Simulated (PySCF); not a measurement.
## Electronic structure of C₄H₉O₂PSi in real space

```xyz
17

C    -1.8646   -0.9769   -0.6496
O    -0.6184   -0.9184    0.0011
C    -0.5405    0.0501    1.0310
C    -0.5874    1.4855    0.5580
O    -1.3996    2.3218    0.8546
C     0.7733    1.6757   -0.0537
Si    1.3782    0.2603    1.0983
P     2.0321   -1.4982   -0.0915
H    -1.7907   -1.7692   -1.3925
H    -2.6635   -1.2121    0.0628
H    -2.1031   -0.0282   -1.1430
H    -1.2439   -0.1740    1.8390
H     0.7843    1.3601   -1.0955
H     1.1317    2.6995    0.0022
H     1.8957    0.7718    2.3720
H     1.5074   -2.4390    0.7796
H     3.3022   -1.5967    0.4668
```

Geometry: GFN2-xTB.

The calculation used PySCF, PBE0/pcSseg-1, SCF density, gas phase, non-relativistic.

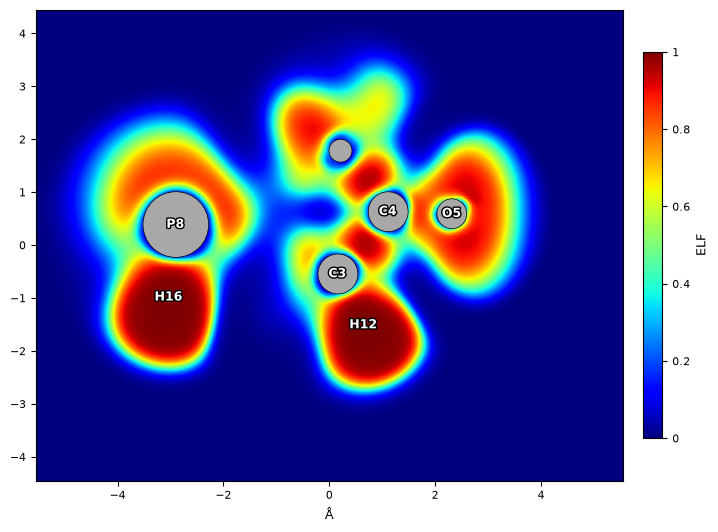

Figure 1. ELF on the plane of atoms C3, C4 and O5. Grey discs cover the atomic cores.

**What does the map show?**

The plane passes through C, O, P and H nuclei. C–O (1.20 Å): the ELF peaks at about 0.85 between the atoms; a short, multiple covalent bond. C–C (1.51 Å): the ELF peaks at about 0.95 between the atoms: a covalent bond. C–H (1.09 Å): the ELF climbs to about 1 towards the hydrogen, as it does in any bond to H: an ordinary covalent bond to hydrogen. P–H (1.39 Å): the ELF climbs to about 1 towards the hydrogen. The ELF also peaks beside O5 and P8, away from the bonds: lone-pair regions.

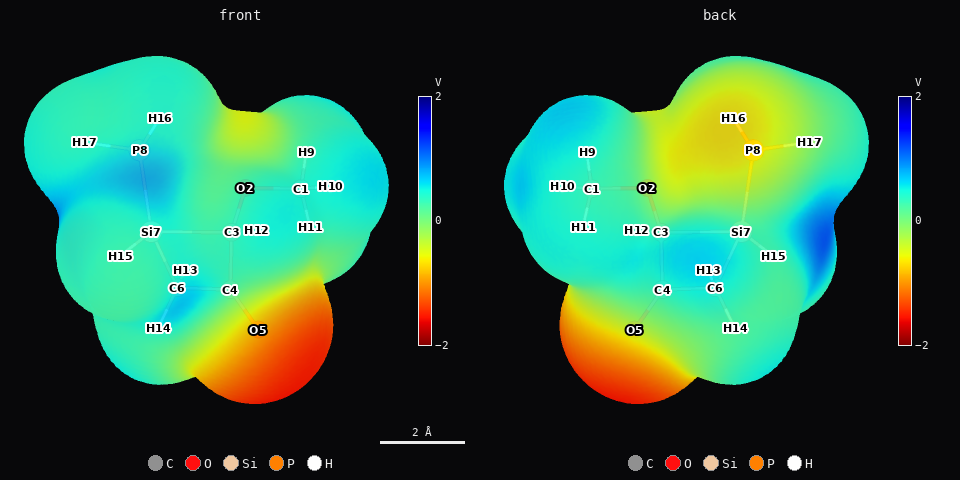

Figure 2. The molecular electrostatic potential painted on the density surface at 0.001 e/bohr³, seen from the front and from behind; the colour scale runs from red (negative) to blue (positive).

**Describe the electrostatic potential map.**

The most negative region (about −1.5 V, or −35 kcal/mol for a unit charge) lies over O5, the most positive (about +1.1 V, or +25 kcal/mol for a unit charge) over Si7. O5 is a likely acceptor of a hydrogen bond.

The PBE0/pcSseg-1 NMR shielding run behind this (17 atoms in its input) took 44 s of wall time on one thread of Arm Neoverse V1, with a peak memory of 0.91 GiB. The host was shared with other jobs, which can slow a run.
